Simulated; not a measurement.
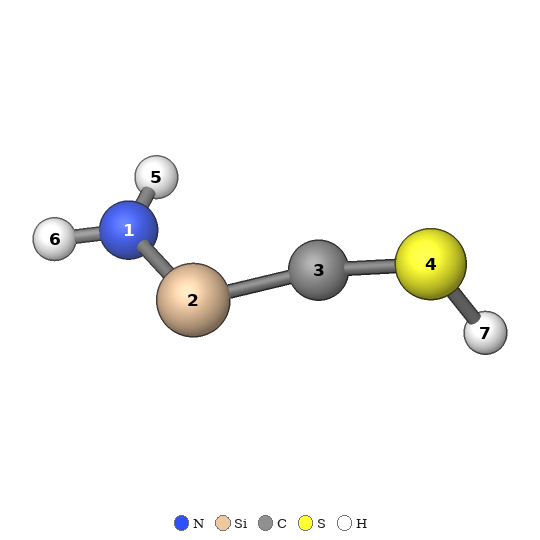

The atoms are numbered. Computed geometry: PBE-D4/def2-SVP optimisation. No frequency run is at hand to confirm it as a minimum.

Describe the coordination of atom 4.

Answer. S4 has 2 neighbours (C3 at 1.62, H7 at 1.41 Å); the arrangement is bent.

Describe the coordination of atom 3.

Answer. C3 has 2 neighbours (Si2 at 1.75, S4 at 1.62 Å); the arrangement is bent.

What is the geometry at N1?

Answer. N1 has 3 neighbours (Si2 at 1.74, H5 at 1.02, H6 at 1.02 Å); the arrangement is trigonal planar.

What is the geometry at Si2?

Answer. Si2 has 2 neighbours (N1 at 1.74, C3 at 1.75 Å); the arrangement is bent.

What is the dihedral angle N1–Si2–C3–S4?

Answer. 161° in size, that is anti.

Run time: the run behind this (7 atoms in its input) needed 15 s of wall time on 2 threads of Arm Neoverse V1. The host was shared, and the program was a development build.
